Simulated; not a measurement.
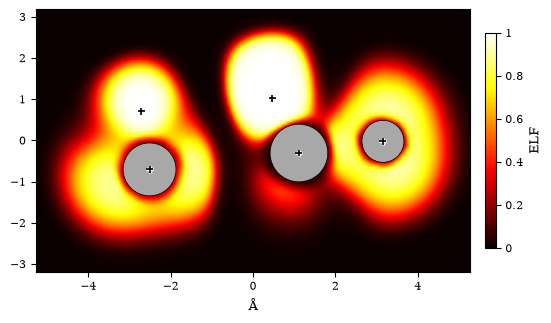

The electron localisation function on a plane through atoms (crosses mark nuclei in the plane; grey discs cover the cores).

Theory: RKS PBE0-D4/def2-TZVPP.

Candidates:
A. AlH$_{6}$NOSi
B. C$_{2}$H$_{9}$NSi
C. ClH$_{3}$Si···HBr

### Which system is this?

Candidate C: ClH$_{3}$Si···HBr on the plane of atoms Cl5, Si1 and H7, which holds Si, Br, Cl and H. Si1···Br2 (3.65 Å): the ELF dips to about 0 between them; a weak contact between the two molecules. Si–Cl (2.06 Å): the ELF peaks at about 0.90 between the atoms (a polar covalent bond).

Run times: 3 timed runs behind this (PBE0-D4/def2-TZVPP) took 1.8 to 3.5 s of wall time each, on 4 threads of Arm Neoverse V1 or Arm Neoverse V2. Shared hosts; development build.
